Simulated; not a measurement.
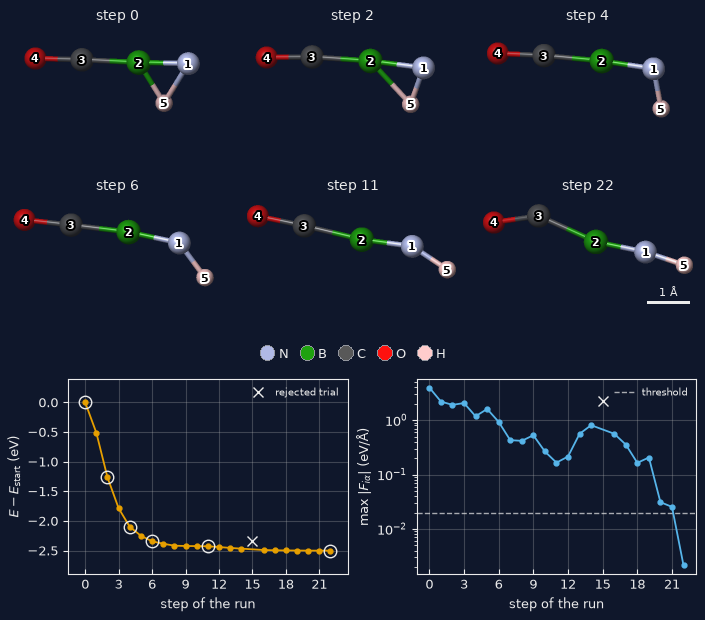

Frames of a relaxation of CHBNO (multiplicity 2), marked on the history of the run. A ball-and-stick model, seen at a tilt.

The run was meant to prepare an end point of a later path (hydrogen shift) calculation, from a guessed geometry; whether the relaxed structure still is that end point isn't judged here.

These are results of UKS B3LYP-D4/def2-SVP, not measurements.

Input
```yaml
crystal:
  periodic: [false, false, false]
  atoms:
    - { symbol: "N", position_ang: [-1.01585, 0.86527, 0.30649] }
    - { symbol: B, position_ang: [-0.08581, 0.06314, 0.02256] }
    - { symbol: C, position_ang: [0.98491, -0.84949, -0.2632] }
    - { symbol: O, position_ang: [1.86435, -1.59152, -0.51901] }
    - { symbol: H, position_ang: [-0.77418, 0.37455, -0.87079] }
magnetization:
  spin_polarized: true
  initial_magnetization: 1
basis:
  gaussian: { orbitals: def2-SVP }
hamiltonian:
  xc: b3lyp
  dispersion: d4
relax:
  f_tol: 0.02
  max_steps: 50
output:
  orbitals: {}
```

Command:
```bash
dft run input.yaml --threads 1 --pin off --max-ram 2048MiB --backend cpu --events-out ev --progress --plain --runs-dir out
```

**Describe the path.**

The energy falls by 2.500 eV in 21 accepted moves (22 points after the start). The largest force component goes from 4 to 0.0021 eV/Å. The line search rejected the trial step at point 15 of the run, counted from 0. The atom that moves furthest after the best rigid fit is H5 (1.33 Å). By element the largest moves are H 1.33 Å, N 0.63 Å, C 0.46 Å, B 0.44 Å, O 0.31 Å. Among the contacts that change: B2–H5 1.170 → 2.243 Å, N1–H5 1.298 → 0.999 Å, B2–C3 1.436 → 1.514 Å, N1–B2 1.261 → 1.249 Å. Bonds break: B2–H5 (1.17 → 2.24 Å). Bond angles that change, for instance: B2–N1–H5 54.4° → 172.2°, B2–C3–O4 178.9° → 145.2°, N1–B2–C3 178.4° → 165.8°. From step 0 to 2: H5 moves most (0.29 Å), energy −1.264 eV. From step 2 to 4: H5 moves most (0.40 Å), energy −0.834 eV. From step 4 to 6: H5 moves most (0.35 Å), energy −0.244 eV. From step 6 to 11: H5 moves most (0.26 Å), energy −0.084 eV. From step 11 to 22: C3 moves most (0.27 Å), energy −0.073 eV.

```tsv
step	E − E(0), eV	largest force component, eV/Å	note
0	0.0000	3.9590	
1	-0.5116	2.1974	
2	-1.2645	1.9085	
3	-1.7853	2.0627	
4	-2.0987	1.1780	
5	-2.2489	1.6042	
6	-2.3424	0.9290	
7	-2.3833	0.4286	
8	-2.4167	0.4169	
9	-2.4216	0.5276	
10	-2.4236	0.2654	
11	-2.4269	0.1655	
12	-2.4392	0.2145	
13	-2.4538	0.5597	
14	-2.4664	0.8074	
15	-2.3391	2.2491	rejected
16	-2.4893	0.5627	
17	-2.4940	0.3559	
18	-2.4966	0.1643	
19	-2.4979	0.2057	
20	-2.4996	0.0311	
21	-2.4997	0.0254	
22	-2.4997	0.0021
```

Cost: the B3LYP-D4/def2-SVP relaxation behind this (5 atoms in its input) took 2 min of wall time on one thread of Arm Neoverse N1, with a peak memory of 0.16 GiB. The host was shared, so the time is rough. The program was a development build.
